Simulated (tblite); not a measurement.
**CH6SeSi (SMILES C[Se][SiH3]) at GFN1-xTB**

What is the vertical ionisation energy of CH6SeSi at GFN1-xTB? 

Program for the calculation: tblite 0.8.0.

## (1) Starting point

The species is CH6SeSi (9 atoms), meant as a singlet with charge 0. SMILES: `C[Se][SiH3]`. The shape is that of a PBE0-D4/def2-TZVP optimisation.

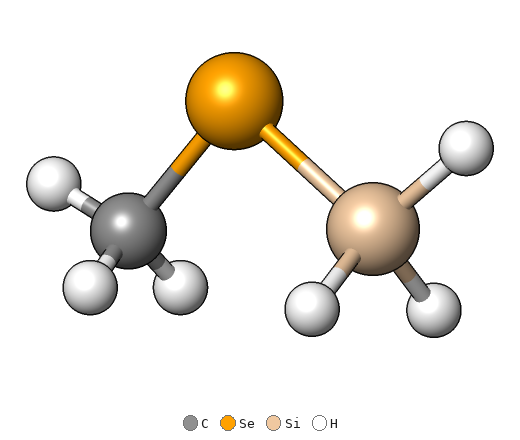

Viewed from a chosen angle; carbon grey, selenium orange, silicon light orange, hydrogen white.

## (2) Energy and gradient at GFN1-xTB

Input file start.xyz:

```xyz
9

C     -0.668100     0.984200    -1.065900
Se     1.178300     0.439400    -0.707400
Si     0.707700    -0.956900     1.014600
H     -1.267600     0.121600    -1.350400
H     -0.625200     1.687600    -1.895400
H     -1.092900     1.476200    -0.193100
H      2.004900    -1.515500     1.468900
H     -0.196600    -2.055300     0.581100
H      0.048100    -0.227500     2.130400
```

Input file run.py:

```python
import json
import numpy as np
from ase.io import read
from tblite.ase import TBLite
from ase.units import Hartree
from ase.units import Debye

system = read("start.xyz")
start = system.get_positions()

system.calc = TBLite(method="GFN1-xTB", accuracy=0.1, spin_polarization=1.0)
print(f"E: {system.get_potential_energy() / Hartree:.6f} Eh")
print(f"Dipole: {np.linalg.norm(system.get_dipole_moment()) / Debye:.4f} D")
print("Charges:", np.round(system.get_charges(), 4))
print("Forces (eV/angstrom):")
for a, F in zip(system, system.get_forces()):
    print(f"{a.symbol:<2} {F[0]:11.6f} {F[1]:11.6f} {F[2]:11.6f}")
json.dump(dict(energy=system.get_potential_energy(), forces=system.get_forces().tolist(), dipole=system.get_dipole_moment().tolist(), charges=system.get_charges().tolist(),
               symbols=system.get_chemical_symbols(), start=start.tolist(), final=system.positions.tolist()), open("results.json", "w"))
```

Started as:

```bash
$ python run.py
```

The program printed:

```text
------------------------------------------------------------
  cycle        total energy    energy error   density error
------------------------------------------------------------
      1     -10.58055445537  -1.0662162E+01   2.7512267E-01
      2     -10.58430230871  -3.7478533E-03   1.6157550E-01
      3     -10.58270534260   1.5969661E-03   2.6411683E-02
      4     -10.58497540752  -2.2700649E-03   6.2301328E-03
      5     -10.58504065772  -6.5250203E-05   4.3691620E-04
      6     -10.58504163051  -9.7279056E-07   2.4821348E-04
      7     -10.58504162418   6.3296426E-09   1.6579469E-04
      8     -10.58504171381  -8.9634517E-08   4.2113521E-05
      9     -10.58504171870  -4.8820343E-09   2.1444471E-06
     10     -10.58504171871  -1.3685053E-11   6.3906512E-07
------------------------------------------------------------

 total:                                   0.021 sec
E: -10.585042 Eh
Dipole: 0.9322 D
Charges: [-0.0716  0.0107  0.199   0.0312  0.0299  0.0312 -0.0745 -0.0779 -0.0779]
Forces (eV/angstrom):
C    -0.081713    0.056885   -0.055614
Se   -0.015442   -0.622461    0.737262
Si    0.151433    0.475098   -0.585175
H    -0.024396    0.167412    0.053035
H    -0.005144   -0.118197    0.138091
H    -0.056580   -0.071914   -0.149712
H    -0.560809    0.167881   -0.109392
H     0.348191    0.358149    0.312490
H     0.244460   -0.412852   -0.340984
```

Wall time 1.8 s (1 thread of Intel Xeon at 2.50GHz (Skylake/Cascade Lake), shared host); peak memory 0.091 GiB.

## (3) The doublet cation, same level

start.xyz: that of step 2 with these lines changed.

```diff
@@ -1,3 +1,3 @@
 9
-
+start geometry
 C     -0.668100     0.984200    -1.065900
```

Input file xtb_job.py:

```python
import json
import numpy as np
from tblite.interface import Calculator
from tblite.interface import symbols_to_numbers

symbols = list(map(str, np.loadtxt("start.xyz", skiprows=2, usecols=0, dtype=str, ndmin=1)))
numbers = np.array(symbols_to_numbers(symbols))
positions = np.loadtxt("start.xyz", skiprows=2, usecols=(1, 2, 3), ndmin=2) / 0.5291772

xtb = Calculator("GFN1-xTB", numbers, positions, charge=1, uhf=1)
xtb.set("accuracy", 0.1)
xtb.add("spin-polarization", 1.0)
result = xtb.singlepoint()

print(f"E(total): {result.get('energy'):.8f} Eh")
eps = np.atleast_2d(result.get("orbital-energies")) * 27.211386
occ = np.atleast_2d(result.get("orbital-occupations"))
filled = occ.sum(axis=0) if eps.shape[0] == 1 else occ[0]
homo = np.nonzero(filled > 0.5)[0].max()
print("  MO   occupation   energy/eV")
for i in range(max(0, homo - 4), min(eps.shape[1], homo + 5)):
    print(f"{i + 1:4d} {filled[i]:10.4f} {eps[0, i]:12.4f}")
mu = result.get("dipole") * 2.541746
print(f"Dipole moment: {np.linalg.norm(mu):.4f} D, components " + " ".join(f"{c:.4f}" for c in mu))
q = result.get("charges")
g = result.get("gradient")
print("atom     charge      dE/dx        dE/dy        dE/dz   (Eh/bohr)")
for i, s in enumerate(symbols):
    print(f"{s:<2}{i + 1:<3} {q[i]:9.4f} {g[i, 0]:12.7f} {g[i, 1]:12.7f} {g[i, 2]:12.7f}")
print(f"gradient norm {np.linalg.norm(g):.6f} Eh/bohr")
out = {k: np.asarray(result.get(k)).tolist() for k in ("energy", "gradient", "charges", "dipole", "orbital-energies", "orbital-occupations")}
out.update(symbols=symbols, positions=(positions * 0.529177210903).tolist())
json.dump(out, open("results.json", "w"))
```

Started as:

```bash
$ python xtb_job.py
```

The program printed:

```text
------------------------------------------------------------
  cycle        total energy    energy error   density error
------------------------------------------------------------
      1     -9.945617528125  -1.0027225E+01   3.3697263E-01
      2     -9.834507665077   1.1110986E-01   2.5854166E-01
      3     -9.927496509828  -9.2988845E-02   1.9321117E-01
      4     -10.05047640948  -1.2297990E-01   7.2662395E-02
      5     -10.05188525672  -1.4088472E-03   5.3953394E-02
      6     -10.05785971859  -5.9744619E-03   2.0282711E-02
      7     -10.05865130770  -7.9158911E-04   5.9266090E-03
      8     -10.05825553240   3.9577530E-04   1.1551546E-02
      9     -10.05873380968  -4.7827728E-04   2.2797779E-03
     10     -10.05873848639  -4.6767062E-06   1.8452470E-03
     11     -10.05874926502  -1.0778633E-05   5.7850530E-04
     12     -10.05875041170  -1.1466845E-06   8.9857721E-05
     13     -10.05875041868  -6.9751849E-09   7.7658025E-05
     14     -10.05875043864  -1.9958289E-08   1.9203458E-05
     15     -10.05875043984  -1.2002914E-09   4.4946893E-06
     16     -10.05875043989  -5.6582294E-11   1.4350308E-06
------------------------------------------------------------

 total:                                   0.022 sec
E(total): -10.05875044 Eh
  MO   occupation   energy/eV
   6     1.0000     -19.7041
   7     1.0000     -18.3464
   8     1.0000     -18.2987
   9     1.0000     -17.9712
  10     1.0000     -17.9586
  11     0.0000     -12.9149
  12     0.0000     -11.4889
  13     0.0000     -10.8358
  14     0.0000     -10.7257
Dipole moment: 1.4075 D, components 1.3549 0.1098 -0.3650
atom     charge      dE/dx        dE/dy        dE/dz   (Eh/bohr)
C 1     -0.0290   -0.0049857   -0.0042947    0.0057367
Se2      0.2685    0.0061408   -0.0038339    0.0035891
Si3      0.4411   -0.0040820    0.0135845   -0.0153367
H 4      0.0990    0.0001621   -0.0012528   -0.0022551
H 5      0.0996    0.0009205    0.0016316   -0.0019948
H 6      0.0987    0.0006672    0.0023940    0.0007945
H 7     -0.0115    0.0071725   -0.0030351    0.0024330
H 8      0.0166   -0.0035735   -0.0069424   -0.0001637
H 9      0.0170   -0.0024217    0.0017488    0.0071970
gradient norm 0.028057 Eh/bohr
```

It took 0.39 s on 1 thread of Intel Xeon at 2.50GHz (Skylake/Cascade Lake), shared host.

## (4) What came out

Level: GFN1-xTB.

| quantity | value |
| --- | --- |
| singlet CH6SeSi: total energy | -10.58504 Eh |
| singlet CH6SeSi: dipole moment | 0.93 D |
| singlet CH6SeSi: largest force on an atom | 0.965 eV/Å |
| doublet cation: total energy | -10.05875 Eh |
| doublet cation: HOMO energy (α spin) | -17.96 eV |
| doublet cation: LUMO energy (α spin) | -12.91 eV |
| doublet cation: largest force on an atom | 1.074 eV/Å |
| vertical ionisation energy (to the doublet cation) | 14.321 eV |

In words: The vertical ionisation energy comes to 14.32 eV (330 kcal/mol). The largest force (singlet CH6SeSi) is 0.97 eV/Å: the shape isn't a stationary point for this species at this level. xTB total energies overstate such differences by several eV unless an empirical shift is taken off; none is applied here. Mulliken charges (singlet CH6SeSi) run from -0.08 on H9 to +0.20 on Si3. Mulliken charges (doublet cation) run from -0.03 on C1 to +0.44 on Si3.
